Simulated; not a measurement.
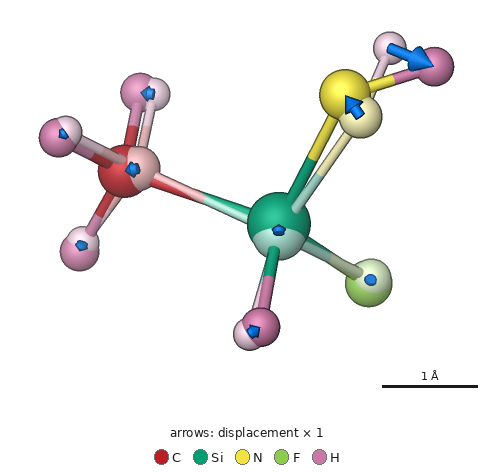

This is a relaxation of CH₅FNSi (multiplicity 2) (coarse preliminary run). The starting structure is drawn faded, the final one solid; blue arrows show the displacements, at their true length. The two geometries are superimposed by the best rigid fit.

The picture is a ball-and-stick view, seen at a tilt.

The start comes from a force field.

These are results of an electronic-structure code, UKS PBE-D4/def2-SVP, not measurements. Set-up: force threshold 0.03 eV/Å; at most 200 steps.

What happened in the run?

The largest move after the best rigid fit is that of an H atom, 0.58 Å. By element the largest moves are H 0.58 Å, N 0.28 Å, C 0.16 Å, Si 0.11 Å, F 0.09 Å. Some distances before and after: C–Si 1.798 → 1.877 Å, H–Si 1.443 → 1.504 Å, F–Si 1.598 → 1.648 Å, N–Si 1.721 → 1.748 Å. Bond angles that change, for instance: N–Si–F 105.6° → 114.8°, H–C–H 102.3° → 108.9°, F–Si–H 112.6° → 107.0°. Among other motions, groups turn about N–Si by about 55°. Over 6 geometry steps the energy falls by 0.354 eV. The largest force component goes from 2.3 to 0.028 eV/Å.

Run time: the run behind this (9 atoms in its input) needed 9 s of wall time on 4 threads of Arm Neoverse V2. Launch command: `dft run in.yaml --threads 4 --pin off --events-out ev --progress --plain --max-ram 10444MiB`. The host was shared, and the program was a development build.
